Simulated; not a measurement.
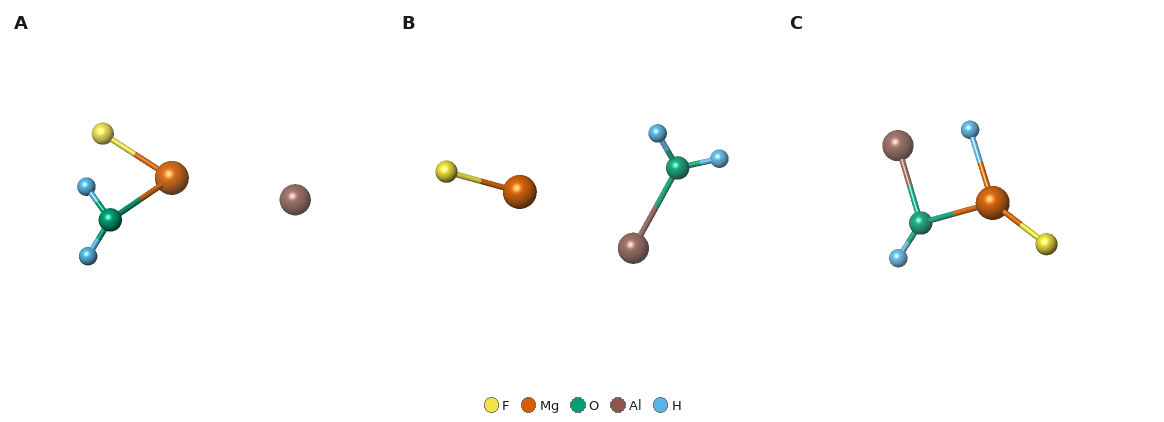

3 stationary structures of one formula. Geometries: PBE-D4/def2-SVP. Electronic energies: PBE-D4/def2-SVP, without zero-point energy. No frequency run is at hand to confirm each as a minimum.

Question: Which is lowest in energy, and by how much?

Answer: C is lowest (Cs); A lies 51.2 kcal/mol above it (C1), B lies 55.9 kcal/mol above it.

Timing: 3 timed runs behind this (inputs of 6 atoms) took 25 to 65 s of wall time each, on 2 threads of Arm Neoverse V2. The hosts were shared, so the times are rough. The program was a development build.
